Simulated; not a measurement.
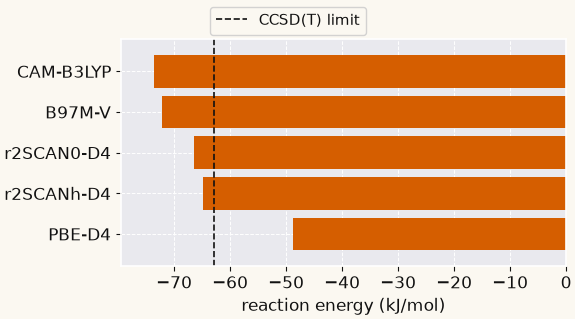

Electronic reaction energy of SiSbH₅SO₂ ([OH][Sb]([OH])[SiH2]S) + HCl (Cl) → SiH₃SCl (S[SiH2]Cl) + SbH₃O₂ ([OH][SbH][OH]) (SMILES in brackets) at several levels (functionals in def2-TZVPP unless a basis is named), isolated molecules at PBE0-D4 triple-zeta geometries, minima by their frequencies, no zero-point or thermal terms. The line is frozen-core CCSD(T) at the basis limit (MP2 extrapolated from triple and quadruple zeta, plus CCSD(T) less MP2 in a smaller set). No dispersion term is added to CAM-B3LYP. Core potentials past Kr.

**What do zero-point energy and temperature add?**

Zero-point change 3.7 kJ/mol; at 298.15 K and 1 bar the CCSD(T) limit plus thermal terms gives an enthalpy of reaction of −63.6 and a free energy of −68.8 kJ/mol (harmonic PBE0-D4 modes, ideal gas).

**Give the values.**

```csv
level,kJ/mol,less CCSD(T) limit
CAM-B3LYP,−73.6,−10.7
B97M-V,−72.1,−9.2
r2SCAN0-D4,−66.4,−3.5
r2SCANh-D4,−64.9,−2.0
PBE-D4,−48.7,14.2
CCSD(T) limit,−62.9,0.0
```

Note: outer-core shells are correlated without core-valence functions, which makes the correlated values less sure; spin-orbit coupling is left out, and with Sb it can shift these values; one conformer of each flexible molecule.
